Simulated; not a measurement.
**Single-point calculation, with input and output: Ta₅W**

Ta₅W (slab, 6 atoms in the cell), computed with DFT, PBEsol, all-electron LAPW, scalar-relativistic, no spin polarisation.

It belongs to a series of runs on one base structure; here: W in place of Ta in the outer layer, LAPW. Figures and captions count atoms from 1; the log counts them from 0 in places.

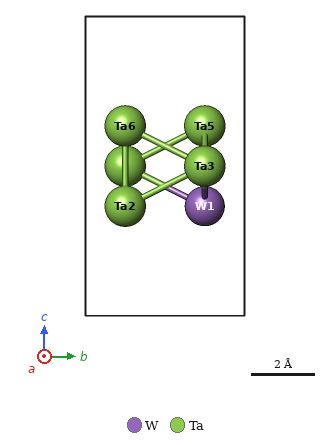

Figure 1. The structure as given in the input (ball-and-stick view of the cell of the calculation, with the vacuum cut short, along the a axis; atoms are numbered from 1 in the order of the input). An atom can appear more than once, as a periodic image.

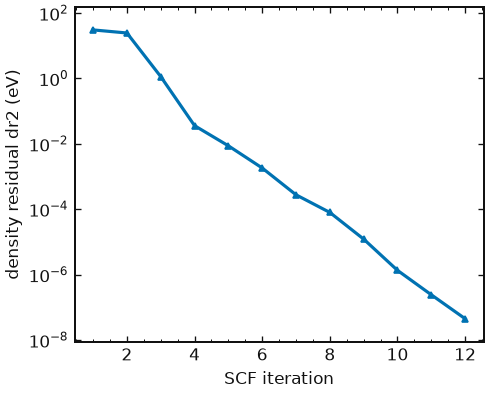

Figure 2. Convergence of the self-consistent field: density residual dr2 against the SCF iteration. The residual falls at every step.

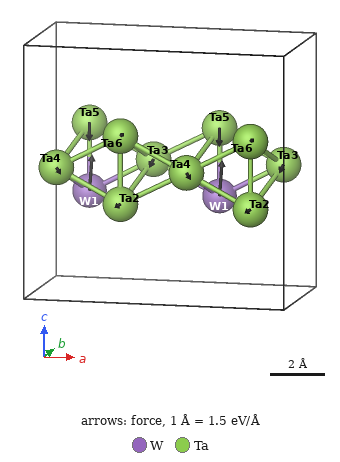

Figure 3. Forces on the atoms as black arrows (ball-and-stick view of the 2 × 1 repeat of the cell, with the vacuum cut short, seen slightly off an axis; atoms are numbered from 1 in the order of the input). The largest act on W1 (2.06 eV/Å); Ta5 (1.09 eV/Å). The geometry is not a stationary point of this energy.

The input that produced these results follows, with the program's output.

## The input
```yaml
crystal:
  lattice:
    - [4.9676408003, 0.0, 0.0]
    - [0.0, 5.0868250988, 0.0]
    - [0.0, 0.0, 18.8681]
  atoms:
    - { symbol: W, position: [0.3189631462, 0.75, 0.4319942841] }
    - { symbol: Ta, position: [0.6810368538, 0.25, 0.4319942841] }
    - { symbol: Ta, position: [0.8113262167, 0.75, 0.4999999985] }
    - { symbol: Ta, position: [0.1886737833, 0.25, 0.4999999985] }
    - { symbol: Ta, position: [0.3189631391, 0.75, 0.5680057174] }
    - { symbol: Ta, position: [0.6810368609, 0.25, 0.5680057174] }
kpoints:
  mp_grid: { grid: [8, 7, 1] }
scf:
  occupations: { method: fermi_dirac, width: 0.05 }
hamiltonian:
  xc: pbesol
  pseudopotentials: { kind: all_electron, lapw: { basis_error: 0.001 } }
output:
  forces: true
  stress: true
  eigenvalues: true
efield:
  axis: 3
  amplitude: 0
  dipole_correction: true
```

Launched with:
```bash
dft run input.yaml --threads 2 --pin off --max-ram 4096MiB --backend cpu --events-out ev --progress --plain --runs-dir out
```

## Log
```
LAPW: plane waves up to 9.565 Å⁻¹, error target 1.0e-3 eV per atom; small_component_spin mean_spin; Ta in spheres of 1.283 Å, 43 of its electrons in bands, Dirac shells []; W in spheres of 1.283 Å, 44 of its electrons in bands, Dirac shells [] (how accurate: hamiltonian.pseudopotentials.lapw.basis_error, Limitations)
Engine: dft, x86_64-unknown-linux-gnu
Pseudopotentials: kind: all_electron
Pseudopotential: W, LAPW, valence charge 44, lapw/all_electron/scalar/gaussian/W, Koelling and Harmon's equation, gaussian nucleus
Pseudopotential: Ta, LAPW, valence charge 43, lapw/all_electron/scalar/gaussian/Ta, Koelling and Harmon's equation, gaussian nucleus
Functional definition: PBEsol
  exchange = pbesol_x
  correlation = pbesol_c
Crystal: 6 atoms, lattice volume = 476.788 Å³
Basis set: ecut = 348.58694535115 eV, 7049 PW (Γ), exchange–correlation at level 2
Bands: 156, of which v1, the nominal top of the filled ones, is band 130 counted from 1 (129 counted from 0)
Symmetry: 2 space group operations
Space group: Pm (ITA 6), of the structure as read, at distance tolerance 7.8e-5 Å
k-points: 20 of 56 (time reversal used)
Non-local potential: W, projectors of the file, none
Non-local potential: Ta, projectors of the file, none
Initial density: superposition of atomic densities (neutral atoms: chi_scale 0, normalization atom)
Initial wavefunctions: plane waves of lowest kinetic energy (no species holds an atomic orbital)
Functional: x = pbesol(κ = 0.804, μ = 0.12345679012345678), c = pbesol(β = 0.046)
iter 1 solved again at ethr=1.17e-2 eV; its pass at ethr=1.00e-1 eV (dr2=3.03e1 eV) is discarded
SCF iter   1: F=—  HF=-2561287.586561 eV  |F-HF|=—  |Δ(HF+E_count)|=         —  Δρ=3.28e-2  dr2=3.03e1  ethr=1.17e-2  p=0.000 e·Å  D=3.87e-7 V/Å  ΔV_dip=-0.00 eV  dr2_dipole=7.53e-4  V_vac-E_F(+/−)=6.82/6.82 eV  ⟨swp⟩=2.0  Hψ=19328  notcnv=0
efield: sawtooth ramp at fractional position 0.9500 (placed from the atoms, in the widest stretch of the axis that holds none; the zero of the levels goes with the place), width 0.1000; the density the first Hamiltonian is built on has a dipole p = 0.000 e·Å; the dipole correction subtracts the counter field D = 3.64e-7 V/Å, which shifts the + side's vacuum level by -0.00 eV against the − side's; the planar-averaged density in the ramp window peaks in size at 7.6e-7 e/Å³
preconditioner: auto → LDOS  [metal: Δε(μ)=0.026 eV  Ē_g=23.378 eV  σ=0.050 eV  W_gap=0.13  n_scr=110 (ndim 8)  ℏωp=20.5 eV  f_vac=0.694  D(μ)=5.55/eV (n_scr^D=28)  β→1.0]
SCF iter   2: F=—  HF=-2561284.629567 eV  |F-HF|=—  |Δ(HF+E_count)|=    2.96e0  Δρ=3.14e-2  dr2=2.44e1  ethr=1.17e-2  p=0.051 e·Å  D=1.93e-2 V/Å  ΔV_dip=-0.36 eV  dr2_dipole=1.59e-2  V_vac-E_F(+/−)=2.40/2.76 eV  ⟨swp⟩=3.0  Hψ=9615  notcnv=0
iter 3 solved again at ethr=4.35e-4 eV; its pass at ethr=9.43e-3 eV (dr2=1.13e0 eV) is discarded
SCF iter   3: F=—  HF=-2561281.284403 eV  |F-HF|=—  |Δ(HF+E_count)|=    3.35e0  Δρ=6.18e-3  dr2=1.13e0  ethr=4.35e-4  p=0.021 e·Å  D=7.87e-3 V/Å  ΔV_dip=-0.15 eV  dr2_dipole=1.41e-3  V_vac-E_F(+/−)=4.44/4.59 eV  ⟨swp⟩=2.0  Hψ=15792  notcnv=0
SCF iter   4: F=—  HF=-2561281.103308 eV  |F-HF|=—  |Δ(HF+E_count)|=         —  Δρ=1.55e-3  dr2=3.57e-2  ethr=4.35e-4  p=0.025 e·Å  D=9.32e-3 V/Å  ΔV_dip=-0.18 eV  dr2_dipole=1.64e-7  V_vac-E_F(+/−)=3.94/4.12 eV  ⟨swp⟩=3.0  Hψ=9789  notcnv=0
the basis was enlarged: its passes take 2.2 MiB over the memory plan, 2 of 2 planned eigensolver slots
SCF iter   5: F=—  HF=-2561281.100381 eV  |F-HF|=—  |Δ(HF+E_count)|=   2.93e-3  Δρ=8.36e-4  dr2=8.64e-3  ethr=1.38e-5  p=0.025 e·Å  D=9.65e-3 V/Å  ΔV_dip=-0.18 eV  dr2_dipole=2.10e-5  V_vac-E_F(+/−)=3.81/3.99 eV  ⟨swp⟩=3.0  Hψ=9582  notcnv=0
SCF iter   6: F=—  HF=-2561281.094291 eV  |F-HF|=—  |Δ(HF+E_count)|=   6.09e-3  Δρ=4.02e-4  dr2=1.81e-3  ethr=3.34e-6  p=0.025 e·Å  D=9.60e-3 V/Å  ΔV_dip=-0.18 eV  dr2_dipole=1.37e-5  V_vac-E_F(+/−)=3.79/3.97 eV  ⟨swp⟩=2.0  Hψ=9269  notcnv=0
SCF iter   7: F=—  HF=-2561281.093965 eV  |F-HF|=—  |Δ(HF+E_count)|=   3.26e-4  Δρ=1.29e-4  dr2=2.74e-4  ethr=6.99e-7  p=0.025 e·Å  D=9.62e-3 V/Å  ΔV_dip=-0.18 eV  dr2_dipole=2.77e-7  V_vac-E_F(+/−)=3.77/3.95 eV  ⟨swp⟩=3.0  Hψ=9360  notcnv=0
SCF iter   8: F=—  HF=-2561281.093968 eV  |F-HF|=—  |Δ(HF+E_count)|=   3.05e-6  Δρ=5.29e-5  dr2=7.91e-5  ethr=1.06e-7  p=0.025 e·Å  D=9.61e-3 V/Å  ΔV_dip=-0.18 eV  dr2_dipole=7.77e-8  V_vac-E_F(+/−)=3.75/3.93 eV  ⟨swp⟩=3.0  Hψ=9558  notcnv=0
SCF iter   9: F=—  HF=-2561281.093966 eV  |F-HF|=—  |Δ(HF+E_count)|=   2.15e-6  Δρ=2.30e-5  dr2=1.21e-5  ethr=3.05e-8  p=0.025 e·Å  D=9.64e-3 V/Å  ΔV_dip=-0.18 eV  dr2_dipole=4.47e-8  V_vac-E_F(+/−)=3.74/3.93 eV  ⟨swp⟩=3.0  Hψ=9576  notcnv=0
SCF iter  10: F=—  HF=-2561281.093968 eV  |F-HF|=—  |Δ(HF+E_count)|=   1.72e-6  Δρ=1.17e-5  dr2=1.34e-6  ethr=4.66e-9  p=0.025 e·Å  D=9.65e-3 V/Å  ΔV_dip=-0.18 eV  dr2_dipole=5.03e-8  V_vac-E_F(+/−)=3.74/3.92 eV  ⟨swp⟩=3.0  Hψ=9614  notcnv=0
SCF iter  11: F=—  HF=-2561281.093968 eV  |F-HF|=—  |Δ(HF+E_count)|=   8.53e-7  Δρ=6.09e-6  dr2=2.40e-7  ethr=5.17e-10  p=0.025 e·Å  D=9.66e-3 V/Å  ΔV_dip=-0.18 eV  dr2_dipole=6.71e-9  V_vac-E_F(+/−)=3.74/3.92 eV  ⟨swp⟩=3.0  Hψ=9614  notcnv=0
SCF iter  12: F=-2561281.093969 eV  HF=-2561281.093969 eV  |F-HF|=9.78e-9  |Δ(HF+E_count)|=   3.67e-7  Δρ=1.86e-6  dr2=4.45e-8  ethr=9.28e-11  p=0.025 e·Å  D=9.67e-3 V/Å  ΔV_dip=-0.18 eV  dr2_dipole=2.08e-9  V_vac-E_F(+/−)=3.74/3.92 eV  ⟨swp⟩=3.0  Hψ=9614  notcnv=0
SCF 1 converged in 12 iterations: F = -2561281.093969 eV  dr2 = 4.45e-8
SCF converged after 12 iterations
Free energy (F): -2561281.093969 eV
Harris-Foulkes:  -2561281.093969 eV  (|F-HF|=9.78e-9)
Internal energy: -2561280.998522 eV  (E = F + TS)
E sigma→0 (E₀):  -2561281.046246 eV
Entropy (-TS):   -0.095446 eV (-15.908 meV/atom)
Fermi energy:    2.826663 eV
Dipole field:    D = 0.009666 V/Å  (p = 0.025469 e·Å, saw-weighted, corrected)
Work function:   Φ+ = 3.7362 eV   Φ− = 3.9186 eV
Levels:          The Fermi level and band energies are counted from a zero that moves with the ramp; work functions are not
--- Per-component energies (eV) ---
  E_band       = -30661.141593
  E_kinetic    = 2860424.105301
  E_xc         = -51173.780592
  E_efield     = 0.000122  (sawtooth field / dipole correction)
  E_electrostatic = -5370531.323353  (all electrons and nuclei)
  E_smearing   = -0.095446  (= −TS)
  E_closure    = 0.000000  (closes the sum)
  E_atoms      = -2561226.259715  (free atoms, spherical and without spin; not in F)
  Σ components = -2561281.093969   (vs F -2561281.093969, Δ=0.00e0)
  Basis errors (estimates in eV, not in F): energy 4.4e-4 per atom: plane waves 4.1e-4 (2.3e-4 summed), levels above the bands 1.2e-56, relativity 6.6e-8, radial functions 3.3e-5, core shells 4.0e-7; eigenvalues (radial functions only) 5.3e-7; not estimated: angular momenta, meshes, grids; target (lapw.basis_error) 1.0e-3; muffin-tin radii Ta 1.283 Å, W 1.283 Å
--- Forces (eV/Å), atoms counted from 1 ---
  atom   1  W      0.15288748    -0.00000000     2.05344753
  atom   2  Ta    -0.35196629     0.00000000    -0.23074557
  atom   3  Ta    -0.25659030     0.00000000    -0.51451247
  atom   4  Ta     0.25822887     0.00000000    -0.39527522
  atom   5  Ta    -0.01880008     0.00000000    -1.08854066
  atom   6  Ta     0.21624288     0.00000000     0.17555857
  max |Σ_I F_I| component: 6.78e-5 eV/Å
--- Stress (GPa, compression-positive) ---
       -3.738043       0.000000       0.170977
        0.000000      -4.799871       0.000000
        0.170977       0.000000      -1.178424
  P = ⅓ Tr σ = -3.2388 GPa (-32.388 kbar)
--- Band table (eV; the first three rows and the last of 20) ---
  k-point 0: bands = ["-414.5990", "-414.5262", "-414.5202", "-392.0528", "-391.9892", "-391.9858", "-391.9327", "-391.8960", "-391.8914", "-391.8403", "-391.7984", "-391.7914", "-391.7390", "-391.7310", "-391.7225", "-391.7108", "-391.7091", "-391.6900", "-229.8725", "-229.8650", "-229.8458", "-229.8010", "-229.7768", "-213.8152", "-213.8117", "-213.7996", "-213.7533", "-213.7400", "-213.7045", "-213.7024", "-213.6849", "-213.6642", "-213.6506", "-213.6077", "-213.6076", "-213.5906", "-213.5650", "-213.5506", "-213.5300", "-213.5141",
      "-213.5093", "-213.5020", "-213.4929", "-213.4894", "-213.4865", "-213.4836", "-213.4652", "-213.4589", "-70.8656", "-64.9883", "-64.9086", "-64.7726", "-64.7100", "-64.6754", "-35.2885", "-35.0655", "-35.0625", "-31.9533", "-31.8502", "-31.7759", "-31.7014", "-31.6058", "-31.5027", "-31.3167", "-31.2469", "-31.2405", "-31.1701", "-31.0828", "-30.9641", "-30.9522", "-30.9227", "-30.7639", "-25.2162", "-25.2148", "-25.2102", "-25.2068", "-25.1886", "-25.1227", "-25.1202", "-16.8739",
      "-16.8734", "-16.8714", "-16.8634", "-16.8573", "-16.7898", "-16.7890", "-16.7672", "-16.7632", "-16.7615", "-16.7590", "-16.7485", "-16.7120", "-16.7112", "-16.6653", "-16.6632", "-16.6589", "-16.6586", "-16.6485", "-16.6132", "-16.6117", "-16.5886", "-16.5876", "-16.5729", "-16.5658", "-16.5644", "-16.5642", "-16.5629", "-16.5613", "-16.5491", "-16.5433", "-16.5388", "-16.5343", "-16.5259", "-16.5159", "-4.0185", "-0.7871", "-0.7340", "-0.6260", "0.0563", "0.5381",
      "0.8277", "0.8371", "1.5206", "1.6574", "2.0948", "2.2254", "2.2495", "2.3057", "2.4979", "2.9036", "3.4539", "3.5016", "3.6919", "3.8451", "3.9084", "4.1354", "4.4703", "4.5308", "4.5721", "5.1632", "5.6249", "5.7311", "5.7704", "5.9196", "5.9509", "6.1117", "6.8208", "6.9412", "7.3212", "7.6365", "7.9516", "8.3628", "8.5070", "9.1598", "9.2890", "10.3938"]
  k-point 1: bands = ["-414.5990", "-414.5262", "-414.5202", "-392.0528", "-391.9892", "-391.9858", "-391.9327", "-391.8960", "-391.8914", "-391.8403", "-391.7984", "-391.7914", "-391.7390", "-391.7310", "-391.7225", "-391.7108", "-391.7091", "-391.6900", "-229.8725", "-229.8650", "-229.8458", "-229.8010", "-229.7768", "-213.8152", "-213.8117", "-213.7996", "-213.7533", "-213.7400", "-213.7045", "-213.7024", "-213.6849", "-213.6642", "-213.6506", "-213.6077", "-213.6076", "-213.5906", "-213.5650", "-213.5506", "-213.5300", "-213.5141",
      "-213.5093", "-213.5020", "-213.4929", "-213.4894", "-213.4865", "-213.4836", "-213.4652", "-213.4589", "-70.8656", "-64.9878", "-64.9083", "-64.7725", "-64.7109", "-64.6756", "-35.2890", "-35.0659", "-35.0611", "-31.9593", "-31.8650", "-31.7409", "-31.7061", "-31.6113", "-31.4860", "-31.3223", "-31.2945", "-31.2037", "-31.1395", "-31.0900", "-30.9946", "-30.9504", "-30.9221", "-30.7647", "-25.2162", "-25.2148", "-25.2103", "-25.2068", "-25.1886", "-25.1227", "-25.1202", "-16.8739",
      "-16.8734", "-16.8714", "-16.8634", "-16.8572", "-16.7898", "-16.7890", "-16.7671", "-16.7632", "-16.7615", "-16.7589", "-16.7485", "-16.7120", "-16.7111", "-16.6652", "-16.6632", "-16.6588", "-16.6586", "-16.6483", "-16.6131", "-16.6116", "-16.5888", "-16.5879", "-16.5729", "-16.5657", "-16.5651", "-16.5643", "-16.5622", "-16.5611", "-16.5494", "-16.5435", "-16.5389", "-16.5345", "-16.5259", "-16.5159", "-3.8422", "-0.8892", "-0.7202", "-0.5618", "0.0458", "0.5655",
      "0.7809", "0.9237", "1.4578", "1.5986", "1.7750", "2.0985", "2.1968", "2.3009", "2.6050", "2.8299", "3.1938", "3.4465", "3.5944", "3.7489", "4.0693", "4.1738", "4.2775", "4.4637", "4.9501", "5.4525", "5.6008", "5.7559", "5.8848", "5.9654", "6.1130", "6.1878", "6.8534", "7.0225", "7.2332", "7.5179", "8.3401", "8.4776", "8.5623", "8.9291", "9.2488", "9.9335"]
  k-point 2: bands = ["-414.5990", "-414.5262", "-414.5202", "-392.0528", "-391.9892", "-391.9858", "-391.9327", "-391.8960", "-391.8914", "-391.8403", "-391.7984", "-391.7914", "-391.7390", "-391.7310", "-391.7225", "-391.7108", "-391.7091", "-391.6900", "-229.8725", "-229.8650", "-229.8458", "-229.8010", "-229.7768", "-213.8152", "-213.8117", "-213.7996", "-213.7533", "-213.7400", "-213.7045", "-213.7024", "-213.6849", "-213.6642", "-213.6506", "-213.6077", "-213.6076", "-213.5906", "-213.5650", "-213.5506", "-213.5300", "-213.5141",
      "-213.5093", "-213.5020", "-213.4929", "-213.4894", "-213.4865", "-213.4836", "-213.4652", "-213.4589", "-70.8655", "-64.9866", "-64.9076", "-64.7723", "-64.7127", "-64.6760", "-35.2903", "-35.0666", "-35.0583", "-31.9730", "-31.8761", "-31.7414", "-31.6641", "-31.6002", "-31.4642", "-31.3579", "-31.2818", "-31.1897", "-31.1198", "-31.0917", "-31.0570", "-30.9478", "-30.9218", "-30.7666", "-25.2162", "-25.2147", "-25.2103", "-25.2068", "-25.1885", "-25.1227", "-25.1201", "-16.8738",
      "-16.8733", "-16.8714", "-16.8634", "-16.8570", "-16.7896", "-16.7889", "-16.7670", "-16.7632", "-16.7614", "-16.7588", "-16.7483", "-16.7119", "-16.7109", "-16.6649", "-16.6632", "-16.6587", "-16.6584", "-16.6479", "-16.6127", "-16.6114", "-16.5891", "-16.5886", "-16.5729", "-16.5663", "-16.5656", "-16.5640", "-16.5615", "-16.5608", "-16.5499", "-16.5439", "-16.5391", "-16.5348", "-16.5258", "-16.5160", "-3.3388", "-1.0979", "-0.7839", "-0.3493", "-0.0353", "0.3863",
      "0.6442", "1.0922", "1.1928", "1.3348", "1.7765", "1.9439", "2.1376", "2.2793", "2.3173", "2.8225", "2.9070", "3.2979", "3.4868", "3.6156", "3.8351", "4.3918", "4.5474", "4.7405", "5.0186", "5.5146", "5.6709", "5.8619", "5.9728", "6.1187", "6.4896", "6.6919", "6.9722", "7.0851", "7.3311", "7.5056", "8.0784", "8.2994", "8.8258", "8.9217", "9.3615", "9.5128"]
  k-point 19: bands = ["-414.5990", "-414.5262", "-414.5202", "-392.0528", "-391.9892", "-391.9858", "-391.9327", "-391.8960", "-391.8914", "-391.8403", "-391.7984", "-391.7914", "-391.7390", "-391.7310", "-391.7225", "-391.7108", "-391.7091", "-391.6900", "-229.8725", "-229.8650", "-229.8458", "-229.8010", "-229.7768", "-213.8152", "-213.8117", "-213.7996", "-213.7533", "-213.7400", "-213.7045", "-213.7024", "-213.6849", "-213.6642", "-213.6506", "-213.6077", "-213.6076", "-213.5906", "-213.5650", "-213.5506", "-213.5300", "-213.5141",
      "-213.5093", "-213.5020", "-213.4929", "-213.4894", "-213.4865", "-213.4836", "-213.4652", "-213.4589", "-70.8655", "-64.9816", "-64.8985", "-64.7686", "-64.7187", "-64.6886", "-35.2998", "-35.0559", "-35.0513", "-32.0958", "-31.7353", "-31.6546", "-31.6432", "-31.5011", "-31.4447", "-31.3306", "-31.2519", "-31.2043", "-31.1370", "-31.1254", "-31.0753", "-31.0055", "-30.9532", "-30.9178", "-25.2162", "-25.2147", "-25.2103", "-25.2066", "-25.1880", "-25.1228", "-25.1202", "-16.8738",
      "-16.8725", "-16.8704", "-16.8635", "-16.8558", "-16.7898", "-16.7890", "-16.7662", "-16.7616", "-16.7614", "-16.7590", "-16.7471", "-16.7119", "-16.7111", "-16.6637", "-16.6633", "-16.6583", "-16.6555", "-16.6473", "-16.6126", "-16.6115", "-16.5899", "-16.5887", "-16.5741", "-16.5677", "-16.5658", "-16.5642", "-16.5606", "-16.5604", "-16.5491", "-16.5468", "-16.5397", "-16.5329", "-16.5267", "-16.5157", "-1.6704", "-1.6174", "-0.7963", "-0.6104", "-0.5472", "-0.2936",
      "0.2814", "0.6387", "1.2691", "1.3701", "1.5328", "1.5917", "1.6983", "1.9222", "2.5156", "2.7594", "2.8585", "2.9289", "4.4306", "4.6468", "4.7027", "4.9077", "5.1617", "5.2264", "5.6247", "5.7580", "5.9491", "6.0324", "6.0788", "6.1889", "6.2641", "6.2713", "6.8323", "7.1589", "7.9692", "8.1450", "8.2845", "8.4983", "8.7884", "8.8507", "8.9364", "9.0414"]
```

## Summary

- outcome: converged
- electrons in bands (core shells apart): 259
- free energy: −2561281.0940 eV
- Fermi energy: 2.827 eV
- largest force (length of the vector): 2.059 eV/Å
- hardware: 2 threads of Intel Xeon (Granite Rapids), 32 GiB of memory available, shared host
- wall time: 6.2 min (CPU time 12 min)
- peak memory: 2.6 GiB

## Remarks

Spin–orbit coupling is left out, which matters for Ta and W.
